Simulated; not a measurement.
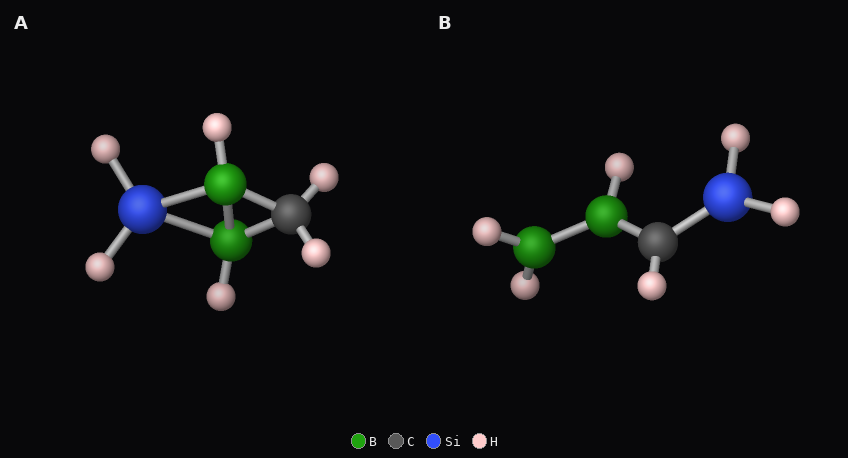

2 stationary structures of one formula. Geometries: PBE0-D4/def2-TZVP. Electronic energies: RHF-CCSD(T) (frozen core)/def2-TZVPP, without zero-point energy. No frequency run is at hand to confirm each as a minimum. Each is one conformer, not always the lowest.

Which structure is the most stable?

Answer. A is lowest; B lies 9.8 kcal/mol above it.

Give E(B) − E(A) in kcal/mol at these levels too: PBE0-D4/def2-TZVP; B3LYP-D4/def2-TZVPP; r2SCAN-D4/def2-TZVPP; ωB97M-V/def2-TZVPP; PBE0-D4/def2-TZVPP; RHF-CCSD(T) (frozen core)/def2-TZVPP; PBE-D4/def2-TZVPP.

```csv
level,E(B) − E(A) (kcal/mol)
PBE0-D4/def2-TZVP,+17.0
B3LYP-D4/def2-TZVPP,+6.4
r2SCAN-D4/def2-TZVPP,+16.5
ωB97M-V/def2-TZVPP,+10.8
PBE0-D4/def2-TZVPP,+17.1
RHF-CCSD(T) (frozen core)/def2-TZVPP,+9.8
PBE-D4/def2-TZVPP,+18.9
```

Cost: 14 timed runs behind this (inputs of 10 atoms) needed 3.8 to 81 s of wall time each (median 7 s), on 2 threads of Intel Xeon Platinum 8259CL. The hosts were shared with other jobs. The program was a development build.
